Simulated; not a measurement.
# 6 H2O + 1 HCl in a periodic box: molecular dynamics

Purpose: to see how the packed molecules move, order and perhaps react. The start is relaxed first. Runs: 300 steps of 0.5 fs under a Langevin thermostat at 300 K; 400 steps of 0.5 fs at constant energy, with velocities drawn for 300 K. The molecules were packed at random to 0.945 g/cm³.

Program: an electronic-structure code. Level of theory: DFT PBE+D3(BJ), plane waves, PAW, scalar-relativistic, no spin polarisation. These are calculated values, not measurements.

**1. The system as given**

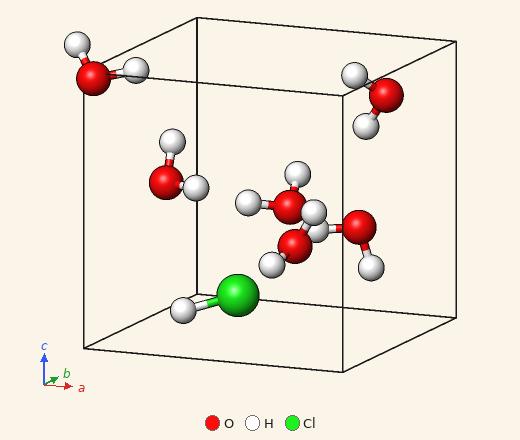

The starting structure, seen slightly off an axis (oxygen red, hydrogen white, chlorine green). Each atom of the cell is drawn once.

The coordinates stand in the first input below.

**2. Preparing the start**

File input.yaml:

```yaml
accuracy: low
crystal:
  lattice:
    - [6.333857, 0.0, 0.0]
    - [0.0, 6.333857, 0.0]
    - [0.0, 0.0, 6.333857]
  atoms:
    - { symbol: O, position: [0.4205838, 0.7952142, 0.368425] }
    - { symbol: H, position: [0.2983616, 0.706192, 0.3912482] }
    - { symbol: H, position: [0.3978864, 0.9139376, 0.462093] }
    - { symbol: O, position: [0.0121097, -0.0052099, 0.9557973] }
    - { symbol: H, position: [0.1498655, 0.0538714, 0.9860768] }
    - { symbol: H, position: [-0.0803028, 0.0626522, 1.0569842] }
    - { symbol: O, position: [0.8820444, 0.588874, 0.8534754] }
    - { symbol: H, position: [0.7946055, 0.609074, 0.7296589] }
    - { symbol: H, position: [0.8034183, 0.4889088, 0.9383814] }
    - { symbol: O, position: [0.7235669, 0.1462355, 0.3804675] }
    - { symbol: H, position: [0.6979086, 0.0011647, 0.3394767] }
    - { symbol: H, position: [0.8010089, 0.1344259, 0.5117968] }
    - { symbol: O, position: [0.1153145, 0.4006669, 0.5087021] }
    - { symbol: H, position: [0.1045362, 0.4793452, 0.6393838] }
    - { symbol: H, position: [0.2559289, 0.3407303, 0.5130961] }
    - { symbol: O, position: [0.7744389, 0.5947638, 0.3660023] }
    - { symbol: H, position: [0.8139445, 0.6112054, 0.2191926] }
    - { symbol: H, position: [0.6406051, 0.5210096, 0.360262] }
    - { symbol: Cl, position: [0.3640801, 0.4635989, 0.109876] }
    - { symbol: H, position: [0.2015798, 0.3529421, 0.0631094] }
basis:
  ecutwfc: 420.0
kpoints:
  mp_grid: { grid: [1, 1, 1] }
hamiltonian:
  xc: pbe
  dispersion: d3bj
scf:
  occupations: { method: fermi_dirac, width: 0.02 }
  lower_state_search: "off"
relax:
  f_tol: 0.3
  max_steps: 15
  adjacent_minimum: "off"
```

Command:

```console
$ dft run input.yaml --threads 1 --pin off --max-ram 3072MiB --backend cpu --events-out ev --progress --plain --runs-dir out
```

Standard output, cut to the lines that bear on the results:

```text
Warning: RAYON_NUM_THREADS=1 ignored (pool sized by the plan → 1); use --threads N
[...]
Pseudopotentials: kind: paw
Pseudopotential: O, paw, valence charge 6, recommended cutoff 420 eV (normal), O.paw
Pseudopotential: H, paw, valence charge 1, recommended cutoff 420 eV (normal), H.paw
Pseudopotential: Cl, paw, valence charge 7, recommended cutoff 420 eV (normal), Cl.paw
Functional definition: PBE
[...]
Crystal: 20 atoms, lattice volume = 254.100 Å³
Basis set: ecut = 420 eV, 4945 PW (Γ), exchange–correlation on 90×90×90 points (8 copies of the dense FFT grid, shifted against one another)
Bands: 48, of which v1, the nominal top of the filled ones, is band 28 counted from 1 (27 counted from 0)
Symmetry: 1 space group operations
Space group: P1 (ITA 1), of the structure as read, at distance tolerance 6.3e-5 Å
k-points: 1
[...]
SCF iter   1: F=—  HF=-4692.064703 eV  |F-HF|=—  |Δ(HF+E_count)|=         —  Δρ=3.40e-3  dr2=3.18e-2  ethr=1.77e-3  ⟨swp⟩=6.0  Hψ=232  notcnv=0  defer=9
[...]
relax step   1: F+E_penalty+E_count = -4692.04819579 eV  Δ(F+E_penalty+E_count) = +0.000e0 eV  max|allowed force component| = 8.121e-1 eV/Å  Δτ_max = 0.0000 Å  (6 SCF iters, dr2 threshold 1.00e-4 eV, accepted)
[...]
relax step   4: F+E_penalty+E_count = -4693.25873342 eV  Δ(F+E_penalty+E_count) = -3.974e-1 eV  max|allowed force component| = 2.189e0 eV/Å  Δτ_max = 0.2000 Å  (6 SCF iters, dr2 threshold 1.00e-4 eV, accepted)
[...]
relax step   5: F+E_penalty+E_count = -4693.62517494 eV  Δ(F+E_penalty+E_count) = -3.664e-1 eV  max|allowed force component| = 1.320e0 eV/Å  Δτ_max = 0.1943 Å  (6 SCF iters, dr2 threshold 1.00e-4 eV, accepted)
[...]
```

**3. The log goes on: start relaxed**

Output, continued:

```text
relax step   6: F+E_penalty+E_count = -4693.84369957 eV  Δ(F+E_penalty+E_count) = -2.185e-1 eV  max|allowed force component| = 1.052e0 eV/Å  Δτ_max = 0.1946 Å  (6 SCF iters, dr2 threshold 1.00e-4 eV, accepted)
preconditioner: auto → Resta (q_TF=auto, 2.120 Å⁻¹)  ε∞=2.1  [insulator: Δε(μ)=4.620 eV  Ē_g=16.483 eV  σ=0.020 eV  W_gap=1.00  n_scr=32 (ndim 8)  ℏωp=17.4 eV  f_vac=0.296  D(μ)=0.00/eV (n_scr^D=0)  ε∞_Penn≈2.1  vacuum switching on, ρ_ref=2.0e-2 e/Å³]
relax step   7: F+E_penalty+E_count = -4694.06663265 eV  Δ(F+E_penalty+E_count) = -2.229e-1 eV  max|allowed force component| = 9.645e-1 eV/Å  Δτ_max = 0.2000 Å  (6 SCF iters, dr2 threshold 1.00e-4 eV, accepted)
eigensolver tolerance schedule calibrated: the retry pair's looser diagonalisation under-reported the residual by θ = 0.06 (0.11/decade); ethr = c·dr2/N_el runs at the constant in force after the calibration composes with the one it found (an armed cap, an earlier calibration), c = 7.7e-2
preconditioner: auto → Resta (q_TF=auto, 2.120 Å⁻¹)  ε∞=2.1  [insulator: Δε(μ)=4.864 eV  Ē_g=16.613 eV  σ=0.020 eV  W_gap=1.00  n_scr=32 (ndim 8)  ℏωp=17.4 eV  f_vac=0.309  D(μ)=0.00/eV (n_scr^D=0)  ε∞_Penn≈2.1  vacuum switching on, ρ_ref=2.0e-2 e/Å³]
relax step   8: F+E_penalty+E_count = -4694.32081349 eV  Δ(F+E_penalty+E_count) = -2.542e-1 eV  max|allowed force component| = 7.002e-1 eV/Å  Δτ_max = 0.1951 Å  (6 SCF iters, dr2 threshold 1.00e-4 eV, accepted)
preconditioner: auto → Resta (q_TF=auto, 2.120 Å⁻¹)  ε∞=2.1  [insulator: Δε(μ)=4.887 eV  Ē_g=16.728 eV  σ=0.020 eV  W_gap=1.00  n_scr=32 (ndim 8)  ℏωp=17.4 eV  f_vac=0.322  D(μ)=0.00/eV (n_scr^D=0)  ε∞_Penn≈2.1  vacuum switching on, ρ_ref=2.0e-2 e/Å³]
relax step   9: F+E_penalty+E_count = -4694.51908472 eV  Δ(F+E_penalty+E_count) = -1.983e-1 eV  max|allowed force component| = 5.626e-1 eV/Å  Δτ_max = 0.1901 Å  (6 SCF iters, dr2 threshold 1.00e-4 eV, accepted)
preconditioner: auto → Resta (q_TF=auto, 2.120 Å⁻¹)  ε∞=2.1  [insulator: Δε(μ)=4.786 eV  Ē_g=16.802 eV  σ=0.020 eV  W_gap=1.00  n_scr=32 (ndim 8)  ℏωp=17.4 eV  f_vac=0.330  D(μ)=0.00/eV (n_scr^D=0)  ε∞_Penn≈2.1]
relax step  10: F+E_penalty+E_count = -4694.66916736 eV  Δ(F+E_penalty+E_count) = -1.501e-1 eV  max|allowed force component| = 4.321e-1 eV/Å  Δτ_max = 0.1983 Å  (6 SCF iters, dr2 threshold 1.00e-4 eV, accepted)
preconditioner: auto → Resta (q_TF=auto, 2.120 Å⁻¹)  ε∞=2.1  [insulator: Δε(μ)=4.707 eV  Ē_g=16.871 eV  σ=0.020 eV  W_gap=1.00  n_scr=32 (ndim 8)  ℏωp=17.4 eV  f_vac=0.337  D(μ)=0.00/eV (n_scr^D=0)  ε∞_Penn≈2.1]
relax step  11: F+E_penalty+E_count = -4694.81958332 eV  Δ(F+E_penalty+E_count) = -1.504e-1 eV  max|allowed force component| = 4.734e-1 eV/Å  Δτ_max = 0.1951 Å  (6 SCF iters, dr2 threshold 1.00e-4 eV, accepted)
preconditioner: auto → Resta (q_TF=auto, 2.120 Å⁻¹)  ε∞=2.1  [insulator: Δε(μ)=4.566 eV  Ē_g=16.975 eV  σ=0.020 eV  W_gap=1.00  n_scr=32 (ndim 8)  ℏωp=17.4 eV  f_vac=0.347  D(μ)=0.00/eV (n_scr^D=0)  ε∞_Penn≈2.1]
relax step  12: F+E_penalty+E_count = -4695.00722387 eV  Δ(F+E_penalty+E_count) = -1.876e-1 eV  max|allowed force component| = 3.916e-1 eV/Å  Δτ_max = 0.1950 Å  (6 SCF iters, dr2 threshold 1.00e-4 eV, accepted)
preconditioner: auto → Resta (q_TF=auto, 2.120 Å⁻¹)  ε∞=2.0  [insulator: Δε(μ)=4.362 eV  Ē_g=17.132 eV  σ=0.020 eV  W_gap=1.00  n_scr=32 (ndim 8)  ℏωp=17.4 eV  f_vac=0.355  D(μ)=0.00/eV (n_scr^D=0)  ε∞_Penn≈2.0]
relax step  13: F+E_penalty+E_count = -4695.07952447 eV  Δ(F+E_penalty+E_count) = -7.230e-2 eV  max|allowed force component| = 1.344e0 eV/Å  Δτ_max = 0.1949 Å  (6 SCF iters, dr2 threshold 1.00e-4 eV, accepted)
preconditioner: auto → Resta (q_TF=auto, 2.120 Å⁻¹)  ε∞=2.0  [insulator: Δε(μ)=4.234 eV  Ē_g=17.147 eV  σ=0.020 eV  W_gap=1.00  n_scr=32 (ndim 8)  ℏωp=17.4 eV  f_vac=0.360  D(μ)=0.00/eV (n_scr^D=0)  ε∞_Penn≈2.0]
relax step  14: F+E_penalty+E_count = -4695.22255331 eV  Δ(F+E_penalty+E_count) = -1.430e-1 eV  max|allowed force component| = 7.869e-1 eV/Å  Δτ_max = 0.2000 Å  (6 SCF iters, dr2 threshold 1.00e-4 eV, accepted)
preconditioner: auto → Resta (q_TF=auto, 2.120 Å⁻¹)  ε∞=2.0  [insulator: Δε(μ)=4.259 eV  Ē_g=17.177 eV  σ=0.020 eV  W_gap=1.00  n_scr=32 (ndim 8)  ℏωp=17.4 eV  f_vac=0.365  D(μ)=0.00/eV (n_scr^D=0)  ε∞_Penn≈2.0]
relax step  15: F+E_penalty+E_count = -4695.33357674 eV  Δ(F+E_penalty+E_count) = -1.110e-1 eV  max|allowed force component| = 2.529e-1 eV/Å  Δτ_max = 0.1956 Å  (8 SCF iters, accepted)
Free energy (F): -4695.333577 eV
Harris-Foulkes:  -4695.333577 eV  (|F-HF|=4.65e-9)
Internal energy: -4695.333577 eV  (E = F + TS)
E sigma→0 (E₀):  -4695.333577 eV
Fermi energy:    -0.406346 eV
--- Per-component energies (eV) ---
  E_band       = -559.391455
[...]
  E_kinetic    = 1390.413318
  E_local      = -4592.955523  (includes V_loc(G=0)·N_el)
  E_nonlocal   = 339.033174
  E_hartree    = 1679.515420
  E_xc         = -661.420586
  E_vxc        = -830.662223  (∫ρ·V_xc dr)
  E_paw        = -1618.576440  (= ΣΔE_a)
  E_vpaw       = -224.256324  (= ΣTr[D̂ρ^β])
  E_aug_tail   = 0.000093  (compensation charges beyond the density's cutoff)
  E_ewald      = -1230.699129
  E_disp       = -0.643904  (pairwise vdW)
  E_smearing   = -0.000000  (= −TS)
  E_closure    = 0.000000  (closes the sum)
  Σ components = -4695.333577   (vs F -4695.333577, Δ=0.00e0)
--- Forces (eV/Å), atoms counted from 1 ---
  atom   1  O      0.04373718     0.08078548     0.11635271
  atom   2  H     -0.02807525    -0.05878264     0.01827180
  atom   3  H      0.01346551    -0.03344699    -0.05810748
  atom   4  O     -0.21114615    -0.02733866    -0.04574631
  atom   5  H      0.09964521    -0.04297815     0.03090185
  atom   6  H      0.00243503     0.03586411     0.06549131
  atom   7  O      0.05383978     0.03792587     0.01394810
  atom   8  H     -0.03042416     0.10327150    -0.06990532
  atom   9  H     -0.06675604    -0.10498446     0.04452339
  atom  10  O      0.07411572    -0.19735273    -0.10897193
  atom  11  H     -0.00040843     0.11171432    -0.10636194
  atom  12  H      0.04680925     0.05920301     0.00760426
  atom  13  O     -0.07872318     0.04187367     0.05003744
  atom  14  H     -0.00153537    -0.00715595    -0.02384841
  atom  15  H      0.05790049    -0.05478687     0.00528210
  atom  16  O     -0.20327041    -0.11847799    -0.16343339
  atom  17  H     -0.07446159     0.20125729     0.10793510
  atom  18  H      0.25290147    -0.00692244     0.05051204
  atom  19  Cl     0.01635101    -0.02244246    -0.06353787
  atom  20  H      0.03367950     0.00279995     0.12908208
  max |Σ_I F_I| component: 7.96e-5 eV/Å
--- Relaxed structure (15 steps of the walk, 15 accepted, 0 SCFs on fresh bases) ---
  F+E_penalty+E_count = -4695.33357674 eV   max|allowed force component| = 2.529e-1 eV/Å
  atoms:
    - { symbol: O, position: [0.2746500955991827, 0.7666384685114754, 0.36245576911888083] }
    - { symbol: H, position: [0.22078665693133345, 0.6262412761436632, 0.4173849174006196] }
    - { symbol: H, position: [0.2413170762022094, 0.8643471491387402, 0.4764665605380436] }
    - { symbol: O, position: [0.13632356387077177, 0.0052125727150724105, 1.0421549801787375] }
    - { symbol: H, position: [0.20299342873994508, -0.10348708027640634, 1.1355935162871957] }
    - { symbol: H, position: [0.025277916620901418, 0.08138506848671115, 1.1486577273818537] }
    - { symbol: O, position: [0.829079749542194, 0.5809636875763454, 0.7780055557809311] }
    - { symbol: H, position: [0.7611665410410495, 0.6552971011896507, 0.6597699064849154] }
    - { symbol: H, position: [0.7183809090949118, 0.484101676320637, 0.8282910367080664] }
    - { symbol: O, position: [0.8907403174825421, 0.1546999300340866, 0.3105480004412209] }
    - { symbol: H, position: [0.8214455308952219, 0.028598781432673706, 0.371992863291868] }
    - { symbol: H, position: [0.9759380606052157, 0.23062880328001778, 0.4189371731977647] }
    - { symbol: O, position: [0.1282649701696891, 0.41800848240322164, 0.547179680328355] }
    - { symbol: H, position: [0.01403086638742496, 0.4750904667284617, 0.6455562348951642] }
    - { symbol: H, position: [0.24119105898750512, 0.37714938115623653, 0.6491541226792856] }
    - { symbol: O, position: [0.7029968045072762, 0.7631023674533732, 0.39566501387609915] }
    - { symbol: H, position: [0.7545601156241362, 0.6586600627373633, 0.29449926623085104] }
    - { symbol: H, position: [0.5470272706227566, 0.763085786846882, 0.37334748418654556] }
    - { symbol: Cl, position: [0.43550092105457283, 0.3160087259616612, -0.0927121853759326] }
    - { symbol: H, position: [0.24981294602116008, 0.11386989216013309, -0.009442123630466192] }
```

Wall time 23 s (1 thread of Intel Xeon at 2.80GHz (Skylake/Cascade Lake), shared host); peak memory 0.41 GiB.

Step by step:

| step | energy from step 1 (eV/cell) | largest force component (eV/Å) |
| --- | --- | --- |
| 1 | 0.0000 | 0.8121 |
| 2 | -0.5378 | 0.7701 |
| 3 | -0.8131 | 3.1152 |
| 4 | -1.2105 | 2.1888 |
| 5 | -1.5770 | 1.3200 |
| 6 | -1.7955 | 1.0520 |
| 7 | -2.0184 | 0.9645 |
| 8 | -2.2726 | 0.7002 |
| 9 | -2.4709 | 0.5626 |
| 10 | -2.6210 | 0.4321 |
| 11 | -2.7714 | 0.4734 |
| 12 | -2.9590 | 0.3916 |
| 13 | -3.0313 | 1.3437 |
| 14 | -3.1744 | 0.7869 |
| 15 | -3.2854 | 0.2529 |

Step 1 is the start.

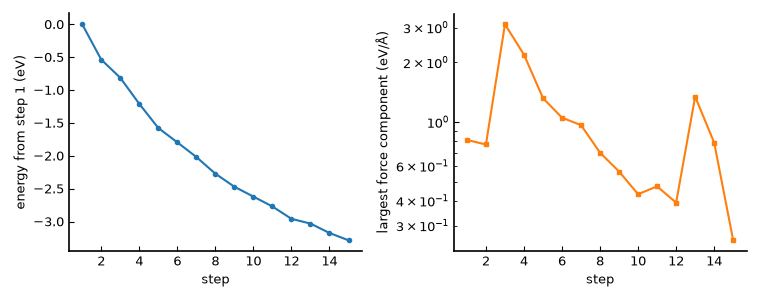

How energy and force went from step to step.

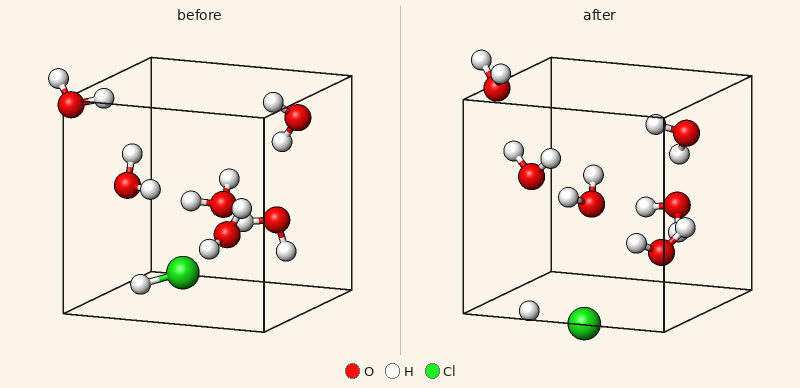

Before and after, at one scale. Each atom of the cell is drawn once.

The largest move, 1.65 Å, is shared by several atoms, Cl19 among them.

**4. Run 1**

300 steps of 0.5 fs under a Langevin thermostat at 300 K, from the relaxed start.

File input.yaml:

```yaml
accuracy: low
crystal:
  lattice:
    - [6.333857, 0.0, 0.0]
    - [0.0, 6.333857, 0.0]
    - [0.0, 0.0, 6.333857]
  atoms:
    - { symbol: O, position: [0.2746501, 0.76663847, 0.36245577] }
    - { symbol: H, position: [0.22078666, 0.62624128, 0.41738492] }
    - { symbol: H, position: [0.24131708, 0.86434715, 0.47646656] }
    - { symbol: O, position: [0.13632356, 0.00521257, 1.04215498] }
    - { symbol: H, position: [0.20299343, -0.10348708, 1.13559352] }
    - { symbol: H, position: [0.02527792, 0.08138507, 1.14865773] }
    - { symbol: O, position: [0.82907975, 0.58096369, 0.77800556] }
    - { symbol: H, position: [0.76116654, 0.6552971, 0.65976991] }
    - { symbol: H, position: [0.71838091, 0.48410168, 0.82829104] }
    - { symbol: O, position: [0.89074032, 0.15469993, 0.310548] }
    - { symbol: H, position: [0.82144553, 0.02859878, 0.37199286] }
    - { symbol: H, position: [0.97593806, 0.2306288, 0.41893717] }
    - { symbol: O, position: [0.12826497, 0.41800848, 0.54717968] }
    - { symbol: H, position: [0.01403087, 0.47509047, 0.64555623] }
    - { symbol: H, position: [0.24119106, 0.37714938, 0.64915412] }
    - { symbol: O, position: [0.7029968, 0.76310237, 0.39566501] }
    - { symbol: H, position: [0.75456012, 0.65866006, 0.29449927] }
    - { symbol: H, position: [0.54702727, 0.76308579, 0.37334748] }
    - { symbol: Cl, position: [0.43550092, 0.31600873, -0.09271219] }
    - { symbol: H, position: [0.24981295, 0.11386989, -0.00944212] }
basis:
  ecutwfc: 420.0
kpoints:
  mp_grid: { grid: [1, 1, 1] }
hamiltonian:
  xc: pbe
  dispersion: d3bj
scf:
  occupations: { method: fermi_dirac, width: 0.02 }
  lower_state_search: "off"
md:
  timestep: 0.5
  n_steps: 300
  ensemble: nvt_langevin
  temperature: 300.0
  initial_velocities: maxwell_boltzmann
  seed: 977975
  friction: 0.02
```

Command:

```console
$ dft run input.yaml --threads 1 --pin off --max-ram 3072MiB --backend cpu --events-out ev --progress --plain --runs-dir out
```

Standard output, cut to the lines that bear on the results:

```text
Warning: md: disabling space-group detection — thermal motion breaks the input geometry's symmetry, so no spatial operation reduces the k-mesh or symmetrises the density; time reversal is kept, so that k and −k are solved as one point where they differ and the mesh holds both, and exact [...]
Warning: RAYON_NUM_THREADS=1 ignored (pool sized by the plan → 1); use --threads N
[...]
[... 3 set-up lines as earlier in the session ...]
[...]
md step     3: t =     1.50 fs  T =   215.4 K  F+E_penalty+E_count = -4695.17018195 eV  E_kin = 0.556927 eV  (7 SCF iters)
[...]
md step     6: t =     3.00 fs  T =   175.2 K  F+E_penalty+E_count = -4695.05078312 eV  E_kin = 0.452929 eV  (5 SCF iters)
[...]
md step     9: t =     4.50 fs  T =   210.7 K  F+E_penalty+E_count = -4695.11444635 eV  E_kin = 0.544792 eV  (5 SCF iters)
[...]
md step    12: t =     6.00 fs  T =   213.2 K  F+E_penalty+E_count = -4695.02747604 eV  E_kin = 0.551075 eV  (6 SCF iters)
md step    13: t =     6.50 fs  T =   205.0 K  F+E_penalty+E_count = -4694.97457785 eV  E_kin = 0.530046 eV  (6 SCF iters)
```

**5. The log goes on: dynamics from the start**

The log, continued, cut to the lines that bear on the results:

```text
md step    14: t =     7.00 fs  T =   215.2 K  F+E_penalty+E_count = -4694.93907166 eV  E_kin = 0.556328 eV  (6 SCF iters)
[...]
md step    30: t =    15.00 fs  T =   160.8 K  F+E_penalty+E_count = -4694.84598245 eV  E_kin = 0.415704 eV  (7 SCF iters)
[...]
md step    46: t =    23.00 fs  T =   221.5 K  F+E_penalty+E_count = -4694.89302593 eV  E_kin = 0.572706 eV  (6 SCF iters)
[...]
  atom   3  H     -0.27236481     0.14561327     0.11291884
  atom   4  O     -0.85224504     0.24436135     0.90652692
  atom   5  H      0.11735056    -0.23961163    -0.02723368
  atom   6  H      0.16619937    -0.44891478     0.06875950
  atom   7  O     -2.29615977    -0.01438922     0.09523489
  atom   8  H      1.10043802    -1.17603349     0.76246801
[...]
--- MD trajectory: 300 steps, t = 0.0 → 150.0 fs ---
  final state: T = 372.2 K   F+E_penalty+E_count = -4694.69246589 eV   E_kin = 0.962215 eV
```

Run time: 6 min. Hardware: 1 thread of Intel Xeon at 2.80GHz (Skylake/Cascade Lake), shared host; peak memory 0.41 GiB.

(Part 1 of 3 ends here.)
